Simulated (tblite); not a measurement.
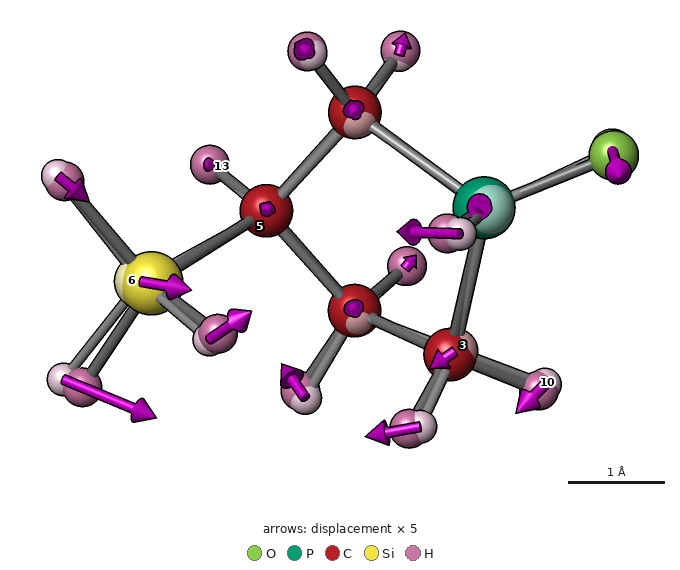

This is a relaxation of C4H11OPSi. The starting structure is drawn faded, the final one solid; purple arrows show the displacements, 5 times their true length. The two geometries are superimposed by the best rigid fit.

Style: ball-and-stick. Shown at a tilt.

All numbers below come from tblite 0.8.0, GFN2-xTB geometry optimisation, gas phase. 

> Describe the change and its energy.

Over 71 geometry steps the energy falls by 30.8 kJ/mol. The atom that moves furthest after the best rigid fit is an H atom (0.23 Å). By element the largest moves are H 0.23 Å, O 0.23 Å, Si 0.12 Å, P 0.10 Å, C 0.07 Å. Some distances before and after: O–P 1.500 → 1.465 Å, H–Si 1.492 → 1.463 Å, C–P 1.851 → 1.830 Å, C–C 1.543 → 1.525 Å. Among the angles between lasting bonds that change: O–P–C 108.3° → 116.7°, O–P–H 121.3° → 113.3°, O–P–C 109.2° → 116.8°.

The GFN2-xTB geometry optimisation behind this (18 atoms in its input) needed 0.51 s of wall time on one thread of Arm Neoverse V1, with a peak memory of 0.18 GiB. The host was shared, so the time is rough.
